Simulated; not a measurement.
# CaB3C3: from a guess to a relaxed structure, part 2 of 2

The task: take a trial cell of CaB3C3 to zero force and stress.

DFT PBE, scalar-relativistic, plane waves, PAW. The steps go on from the part before.

### Step 4. Relaxation on the finer mesh

The end of the coarse run is made exact in the group found at a tolerance of 0.06 Å and reduced to its primitive cell.

input.yaml

```yaml
crystal:
  lattice:
    - [2.9308097664, 0.0, 0.0]
    - [0.0, 2.9308097664, 0.0]
    - [0.0, 0.0, 7.5559854829]
  atoms:
    - { symbol: Ca, position: [0.0, 0.0, 0.5] }
    - { symbol: B, position: [0.0, 0.0, 0.0] }
    - { symbol: B, position: [0.5, 0.5, 0.7967880748] }
    - { symbol: B, position: [0.5, 0.5, 0.2032119252] }
    - { symbol: C, position: [0.0, 0.0, 0.798669711] }
    - { symbol: C, position: [0.0, 0.0, 0.201330289] }
    - { symbol: C, position: [0.5, 0.5, 0.0] }
basis:
  ecutwfc: 420
kpoints:
  mp_grid: { grid: [12, 12, 6] }
hamiltonian:
  xc: pbe
scf:
  occupations: { method: gaussian, width: 0.1 }
output:
  forces: true
  stress: true
  eigenvalues: true
  write_density: true
  write_potential: true
  elf: true
  volumetric_format: npy
relax:
  adjacent_minimum: "off"
  f_tol: 0.01
  max_steps: 80
  cell: { stress_tol: 0.05 }
```

Command:

```console
$ dft run input.yaml --threads 1 --pin off --max-ram 2048MiB --backend cpu --events-out ev --progress --plain --runs-dir out
```

Output (excerpt; [...] marks lines left out):

```text
Warning: RAYON_NUM_THREADS=1 ignored (pool sized by the plan → 1); use --threads N
[...]
Pseudopotentials: kind: paw
Pseudopotential: Ca, paw, valence charge 10, recommended cutoff 420 eV (normal), Ca.paw
Pseudopotential: B, paw, valence charge 3, recommended cutoff 420 eV (normal), B.paw
Pseudopotential: C, paw, valence charge 4, recommended cutoff 420 eV (normal), C.paw
Functional definition: PBE
[...]
Crystal: 7 atoms, lattice volume = 64.903 Å³
Basis set: ecut = 420 eV, 1253 PW (Γ), exchange–correlation on 40×40×108 points (8 copies of the dense FFT grid, shifted against one another)
Bands: 23, of which v1, the nominal top of the filled ones, is band 16 counted from 1 (15 counted from 0)
Symmetry: 16 space group operations
Space group: P4/mmm (ITA 123), of the structure as read, at distance tolerance 4.0e-5 Å
k-points: 112 of 864
[...]
  P = ⅓ Tr σ = -0.0146 GPa (-0.146 kbar)
--- Band table (eV; the first three rows and the last of 112) ---
[... band rows left out ...]
[...]
--- Relaxed structure (4 steps of the walk, 4 accepted, 1 SCFs on fresh bases) ---
  F+E_penalty+E_count = -3028.29904532 eV   max|allowed force component| = 4.557e-3 eV/Å   (the final SCF, on the basis selected at the relaxed cell)
  cell:  # Å, volume = 65.1592 Å³
    - [2.93732158155049, 7.022784280827293e-35, 0.0]
    - [7.022784280827293e-35, 2.93732158155049, 0.0]
    - [0.0, 0.0, 7.552190302560523]
  atoms:
    - { symbol: Ca, position: [-2.577236820161571e-36, 7.448661329946738e-38, 0.5] }
    - { symbol: B, position: [8.961312553874384e-37, -5.385955115499948e-38, -5.124613625559165e-21] }
    - { symbol: B, position: [0.5, 0.5, 0.7968194209420348] }
    - { symbol: B, position: [0.5, 0.5, 0.20318057905796524] }
    - { symbol: C, position: [-4.274385655492512e-37, -5.385955115499948e-38, 0.7987784644852145] }
    - { symbol: C, position: [-5.5578473000371815e-37, 7.448661329946738e-38, 0.20122153551478517] }
    - { symbol: C, position: [0.5, 0.5, -5.124613625559165e-21] }
```

Run time: 60 s. Hardware: 1 thread of Intel Xeon Platinum 8259CL at 2.50GHz (Skylake/Cascade Lake), shared host; peak memory 0.57 GiB.

Relaxation path:

| step | energy from step 1 (eV/cell) | largest force component (eV/Å) | pressure (GPa) | volume (Å³) |
| --- | --- | --- | --- | --- |
| 1 | 0.0000 | 0.0221 | 0.21 | 64.90 |
| 2 | -0.0001 | 0.0196 | 0.10 | 65.00 |
| 3 | 0.0001 | 0.0116 | 0.03 | 65.15 |
| 4 | 0.0001 | 0.0044 | -0.02 | 65.16 |
| 5 | -0.0003 | 0.0046 | -0.01 | 65.16 |

Step 1 is the start. Step 5 repeats the geometry before it on a plane-wave basis chosen anew for that cell, so its energy need not be comparable with the rows above.

|  | before | after | change |
| --- | --- | --- | --- |
| a (Å) | 2.931 | 2.937 | +0.2 % |
| b (Å) | 2.931 | 2.937 | +0.2 % |
| c (Å) | 7.556 | 7.552 | -0.1 % |
| volume (Å³/atom) | 9.27 | 9.31 | +0.4 % |
| shortest distance (Å) | 1.521 | 1.520 | -0.1 % |
| space group (0.01 Å) | P4/mmm | P4/mmm | same |

The run keeps the 16 symmetry operations of the start, so it could not have lowered the symmetry.

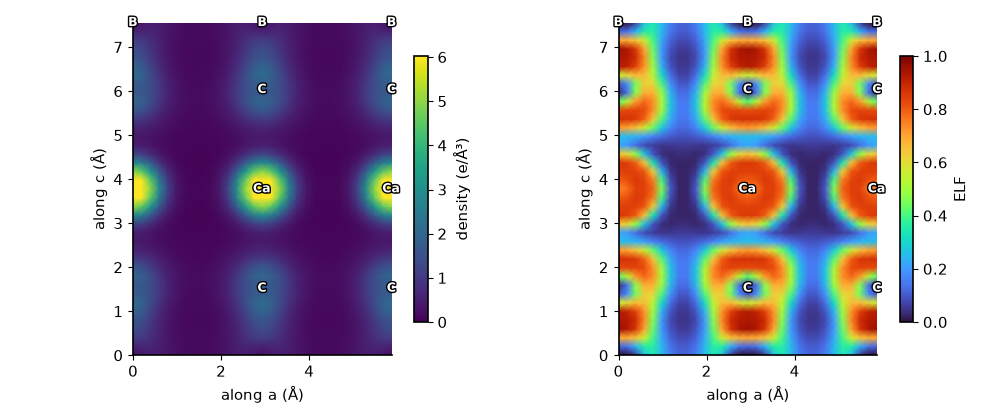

Density (left) and ELF (right) in a lattice plane of the grid's cell (edges 2.94 and 7.55 Å, at 0.000 of the third edge), which holds Ca and B and C. Only atoms in the plane are labelled; the density scale stops at 6.02 e/Å³. Both are smooth fields of the valence electrons: close to the nuclei they are not physical.

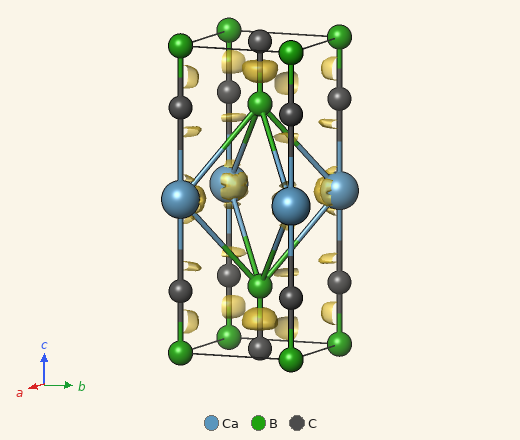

Surface of ELF = 0.85, drawn in one cell.

Outside the cores ELF peaks at 0.96 on the B–C line, 0.6 Å from B; 0.93 on the C–B line, 0.6 Å from C; 0.87 in the shell around C, 0.7 Å from C.

### Step 5. Changed: mp_grid.shift [0.5, 0.5, 0.5], pseudopotentials.kind nc, pseudopotentials.accuracy standard, ecutwfc left out

Edit input.yaml of step 4 so:

```diff
@@ -13,8 +13,7 @@
     - { symbol: C, position: [0.5, 0.5, 0.0] }
-basis:
-  ecutwfc: 420
 kpoints:
-  mp_grid: { grid: [12, 12, 6] }
+  mp_grid: { grid: [12, 12, 6], shift: [0.5, 0.5, 0.5] }
 hamiltonian:
   xc: pbe
+  pseudopotentials: { kind: nc, accuracy: standard }
 scf:
@@ -23,8 +22,4 @@
   forces: true
+  eigenvalues: true
   stress: true
-  eigenvalues: true
-  write_density: true
-  write_potential: true
-  elf: true
-  volumetric_format: npy
 relax:
```

Command:

```console
$ dft run input.yaml --threads 1 --pin off --max-ram 2048MiB --backend cpu --events-out ev --progress --plain --runs-dir out
```

Output (excerpt; [...] marks lines left out):

```text
Warning: RAYON_NUM_THREADS=1 ignored (pool sized by the plan → 1); use --threads N
[...]
Pseudopotentials: kind: nc
Pseudopotential: Ca, nc, valence charge 10, recommended cutoff 925.187132 eV (normal), Ca.nc.paw (PseudoDojo's, or run here from an input of PseudoDojo's; its table is named by hamiltonian.pseudopotentials.accuracy)
Pseudopotential: B, nc, valence charge 3, recommended cutoff 1034.032677 eV (normal), B.nc.paw (PseudoDojo's, or run here from an input of PseudoDojo's; its table is named by hamiltonian.pseudopotentials.accuracy)
Pseudopotential: C, nc, valence charge 4, recommended cutoff 1115.666836 eV (normal), C.nc.paw (PseudoDojo's, or run here from an input of PseudoDojo's; its table is named by hamiltonian.pseudopotentials.accuracy)
Functional definition: PBE
[...]
Crystal: 7 atoms, lattice volume = 64.903 Å³
[...]
  P = ⅓ Tr σ = 0.0092 GPa (0.092 kbar)
--- Band table (eV; the first three rows and the last of 63) ---
[... band rows left out ...]
[...]
--- Relaxed structure (6 steps of the walk, 6 accepted, 1 SCFs on fresh bases) ---
  F+E_penalty+E_count = -1776.10216942 eV   max|allowed force component| = 9.906e-5 eV/Å   (the final SCF, on the basis selected at the relaxed cell)
  cell:  # Å, volume = 65.6445 Å³
    - [2.949712027072637, 1.602072664063726e-34, 0.0]
    - [1.602072664063726e-34, 2.949712027072637, 0.0]
    - [0.0, 0.0, 7.5446495436073455]
  atoms:
    - { symbol: Ca, position: [-8.98423151181268e-37, 1.4438943501127524e-37, 0.5] }
    - { symbol: B, position: [2.1818847957259372e-36, -2.7273559946574215e-37, 0.0] }
    - { symbol: B, position: [0.5, 0.5, 0.7972485853772976] }
    - { symbol: B, position: [0.5, 0.5, 0.2027514146227024] }
    - { symbol: C, position: [-1.2834616445446686e-36, 2.5669232890893366e-37, 0.7992762594919983] }
    - { symbol: C, position: [-1.796846302362536e-36, -4.812981167042508e-38, 0.20072374050800157] }
    - { symbol: C, position: [0.5, 0.5, 0.0] }
```

It took 2.4 min on 1 thread of Intel Xeon Platinum 8259CL at 2.50GHz (Skylake/Cascade Lake), shared host; peak memory 0.71 GiB.

```tsv
run	ending	energy change	pressure (GPa)	gap (eV)	force (eV/Å)	cycles	time
step 4	converged	-	0.0	0.00	0.00	-	60 s
variant	converged	not comparable	0.0	0.00	0.00	-	2.4 min
```

A change of potentials puts the total energy on another scale; the final volume goes from 65.16 to 65.64 Å³. The k-point mesh and cutoff changed too.

### Step 6. Outcome

This closing draws on all 2 parts. Changes of volume or cell count from the first structure of part 1.

| quantity | value |
| --- | --- |
| symmetry at the end (tolerance 0.05 Å) | space group P4/mmm (No. 123) |
| conventional cell | a = 2.937 Å, b = 2.937 Å, c = 7.552 Å, α = 90.00°, β = 90.00°, γ = 90.00° |
| volume | 9.31 Å³/atom |
| energy over the elements | +1.31 eV/atom |
| gap on the mesh | none (metal) |

In words: The space group P4/mmm (No. 123) is kept, and the volume per atom shrinks by 20.6 % from the first guess. With a positive formation energy it can't be a ground state. No finished test with a distortion of lower symmetry is shown, so the end may be a saddle point.
